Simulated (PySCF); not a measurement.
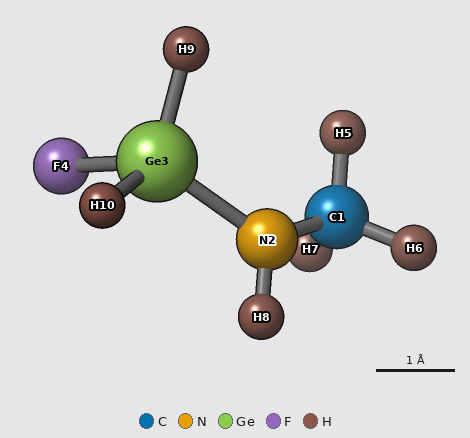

The starting structure (ball-and-stick view, seen at an oblique angle; atoms are numbered from 1 in the order of the input). Sticks mark near contacts. Bond lengths as drawn: C–H 1.09 Å, C–N 1.46 Å, F–Ge 1.77 Å, Ge–H 1.49 Å, Ge–N 1.79 Å and H–N 1.01 Å.

CH6FGeN: geometry relaxation

CH6FGeN, SMILES C[NH][GeH2][F], computed with PBE0-D3(BJ)/def2-SVPD geometry optimisation, gas phase (PySCF 2.14.0).

**The input**
```
{"job": {"xc": "PBE0", "basis": "def2-SVPD", "d3": "d3bj", "grid": 2, "kind": "geom"}, "charge": 0, "multiplicity": 1}
C     -1.411595     0.243716     0.090510
N     -0.271759    -0.536052    -0.367564
Ge     1.429274    -0.006483    -0.183499
F      1.910860     0.054831     1.518617
H     -1.177671     1.301781    -0.026216
H     -2.288868     0.012192    -0.516920
H     -1.653375     0.062613     1.142401
H     -0.456856    -1.527563    -0.306202
H      1.568677     1.423338    -0.589991
H      2.351314    -1.028374    -0.761136
```

The first line tells a small driver script what to run in PySCF; the rest is the geometry in Å.

Launched with:
```bash
OMP_NUM_THREADS=1 python <driver script> task.json out
```

**What the program printed**
```
step   0  E = -2272.48994500  max force = 0.012939
step   1  E = -2272.49150808  max force = 0.004826
step   2  E = -2272.49169335  max force = 0.001131
step   3  E = -2272.49168292  max force = 0.000960
step   4  E = -2272.49170805  max force = 0.000576
step   5  E = -2272.49171373  max force = 0.000485
step   6  E = -2272.49171972  max force = 0.000339
optimisation converged
```

**Trajectory as extended XYZ (Å, eV, eV/Å), 7 frames, from step=0 to step=6**
```
10
Properties=species:S:1:pos:R:3:forces:R:3 step=0 energy=-61837.60112
C    -1.4116    0.2437    0.0905    0.5289  -0.2210  -0.1783
N    -0.2718   -0.5361   -0.3676   -0.5880  -0.1058   0.0708
Ge    1.4293   -0.0065   -0.1835   -0.1270  -0.1040   0.5391
F     1.9109    0.0548    1.5186    0.0030  -0.0227   0.2131
H    -1.1777    1.3018   -0.0262   -0.0839   0.3456  -0.0124
H    -2.2889    0.0122   -0.5169   -0.2560   0.0354  -0.1331
H    -1.6534    0.0626    1.1424   -0.0903   0.0116   0.2691
H    -0.4569   -1.5276   -0.3062    0.1801  -0.1475  -0.0760
H     1.5687    1.4233   -0.5900    0.0347   0.6653  -0.3086
H     2.3513   -1.0284   -0.7611    0.3986  -0.4570  -0.3837
10
Properties=species:S:1:pos:R:3:forces:R:3 step=1 energy=-61837.64365
C    -1.4542    0.2888    0.1063   -0.0938   0.0161   0.0395
N    -0.3412   -0.5161   -0.3466    0.2481   0.0143   0.0287
Ge    1.3809    0.0045   -0.1280    0.0484   0.0224  -0.0401
F     1.8319    0.0336    1.5946   -0.0425  -0.0009  -0.2280
H    -1.2208    1.3559   -0.0272   -0.0021  -0.0279  -0.0079
H    -2.3557    0.0776   -0.4908    0.0243   0.0127   0.0217
H    -1.7042    0.1394    1.1720    0.0046   0.0112  -0.0338
H    -0.5038   -1.5145   -0.2977   -0.0345   0.0120  -0.0047
H     1.5250    1.4719   -0.5867   -0.0162  -0.2074   0.1024
H     2.3185   -1.0315   -0.7832   -0.1363   0.1473   0.1222
10
Properties=species:S:1:pos:R:3:forces:R:3 step=2 energy=-61837.64870
C    -1.4587    0.2891    0.1088    0.0074   0.0367  -0.0052
N    -0.3361   -0.5082   -0.3389    0.0217  -0.0582   0.0320
Ge    1.3840    0.0039   -0.1340   -0.0336   0.0360  -0.0045
F     1.8473    0.0272    1.5768    0.0054  -0.0039  -0.0087
H    -1.2326    1.3565   -0.0287   -0.0013   0.0010  -0.0015
H    -2.3558    0.0703   -0.4906    0.0064  -0.0037   0.0014
H    -1.7121    0.1426    1.1730    0.0133  -0.0044  -0.0017
H    -0.5006   -1.5062   -0.2915   -0.0164  -0.0027  -0.0188
H     1.5334    1.4611   -0.5772   -0.0003   0.0147   0.0066
H     2.3075   -1.0267   -0.7850   -0.0027  -0.0155   0.0004
10
Properties=species:S:1:pos:R:3:forces:R:3 step=3 energy=-61837.64841
C    -1.4477    0.2902    0.1108   -0.0494  -0.0311  -0.0132
N    -0.3397   -0.5225   -0.3457    0.0229   0.0328   0.0317
Ge    1.3736    0.0050   -0.1367    0.0280  -0.0380  -0.0281
F     1.8340    0.0289    1.5735    0.0068   0.0026   0.0288
H    -1.2103    1.3542   -0.0327    0.0018   0.0025  -0.0036
H    -2.3530    0.0798   -0.4785   -0.0094   0.0030   0.0051
H    -1.6904    0.1492    1.1780   -0.0017   0.0026   0.0069
H    -0.5081   -1.5199   -0.2979   -0.0177   0.0189  -0.0037
H     1.5129    1.4636   -0.5743   -0.0089   0.0287  -0.0049
H     2.3051   -1.0188   -0.7838    0.0276  -0.0222  -0.0190
10
Properties=species:S:1:pos:R:3:forces:R:3 step=4 energy=-61837.64910
C    -1.4534    0.2903    0.1114   -0.0078   0.0018  -0.0098
N    -0.3383   -0.5155   -0.3408    0.0114  -0.0027   0.0296
Ge    1.3790    0.0041   -0.1375    0.0011  -0.0041  -0.0156
F     1.8451    0.0256    1.5721    0.0042  -0.0007   0.0076
H    -1.2219    1.3558   -0.0312   -0.0002   0.0005  -0.0010
H    -2.3553    0.0746   -0.4814   -0.0014  -0.0012   0.0032
H    -1.6993    0.1477    1.1776    0.0020   0.0018   0.0032
H    -0.5067   -1.5128   -0.2935   -0.0082   0.0030  -0.0119
H     1.5218    1.4638   -0.5751   -0.0047   0.0071   0.0004
H     2.3053   -1.0240   -0.7889    0.0038  -0.0055  -0.0057
10
Properties=species:S:1:pos:R:3:forces:R:3 step=5 energy=-61837.64925
C    -1.4543    0.2913    0.1139    0.0055   0.0030  -0.0100
N    -0.3385   -0.5147   -0.3367    0.0009  -0.0077   0.0249
Ge    1.3800    0.0031   -0.1400   -0.0029   0.0016  -0.0084
F     1.8538    0.0213    1.5677    0.0023  -0.0015   0.0026
H    -1.2239    1.3567   -0.0319   -0.0001   0.0003  -0.0002
H    -2.3562    0.0729   -0.4780   -0.0009  -0.0012   0.0034
H    -1.6993    0.1513    1.1807    0.0011   0.0015   0.0030
H    -0.5085   -1.5118   -0.2915   -0.0032   0.0027  -0.0113
H     1.5203    1.4643   -0.5745   -0.0020   0.0008  -0.0009
H     2.3030   -1.0248   -0.7971   -0.0007   0.0004  -0.0031
10
Properties=species:S:1:pos:R:3:forces:R:3 step=6 energy=-61837.64941
C    -1.4541    0.2942    0.1216    0.0174   0.0000  -0.0054
N    -0.3402   -0.5156   -0.3267   -0.0114  -0.0028   0.0098
Ge    1.3800    0.0005   -0.1475   -0.0043   0.0041   0.0055
F     1.8738    0.0100    1.5551   -0.0020  -0.0018  -0.0046
H    -1.2238    1.3583   -0.0335   -0.0009   0.0006   0.0011
H    -2.3581    0.0712   -0.4650   -0.0015  -0.0004   0.0023
H    -1.6949    0.1625    1.1905   -0.0008   0.0012   0.0020
H    -0.5147   -1.5119   -0.2880    0.0038  -0.0012  -0.0057
H     1.5125    1.4650   -0.5742    0.0028  -0.0061  -0.0043
H     2.2959   -1.0246   -0.8196   -0.0031   0.0065  -0.0007
```

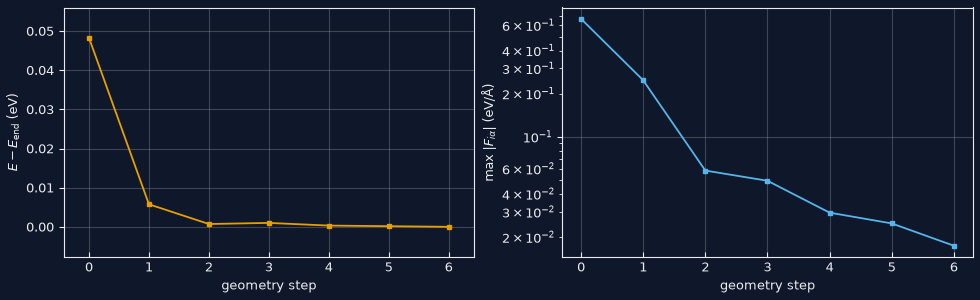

Progress of the relaxation, step by step (steps are counted from 0).

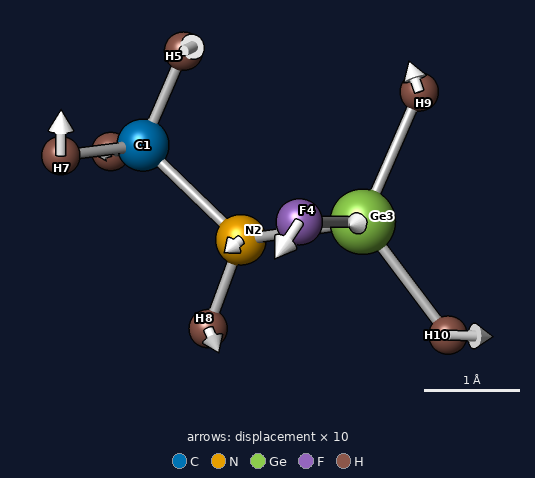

The starting structure with the displacements as white arrows, magnified 10 times (ball-and-stick view, seen at a tilt). The two geometries are laid on each other by the best rigid fit. Over 6 geometry steps the energy falls by 0.048 eV. The largest force component goes from 0.67 to 0.017 eV/Å. The largest move after the best rigid fit is that of H10, 0.057 Å. Largest moves by element: H 0.057 Å, F 0.053 Å, Ge 0.029 Å, N 0.026 Å, C 0.007 Å. Distances before and after: Ge3–H10 1.493 → 1.530 Å, N2–Ge3 1.791 → 1.805 Å, C1–H5 1.090 → 1.100 Å, C1–N2 1.455 → 1.448 Å. Among the angles that change: C1–N2–H8 111.3° → 114.0°, F4–Ge3–H9 101.7° → 103.8°. (Atoms are counted from 1 in the order of the input.)

**Summary**

```csv
quantity,value
outcome,converged
total energy,−2272.491720 hartree
dipole moment,2.39 D
point group,C1
hardware,"1 CPU thread, shared host"
wall time,96 s
peak memory,0.65 GiB
```

Hardware: one thread of Arm Neoverse N1. The machine was shared with other jobs.
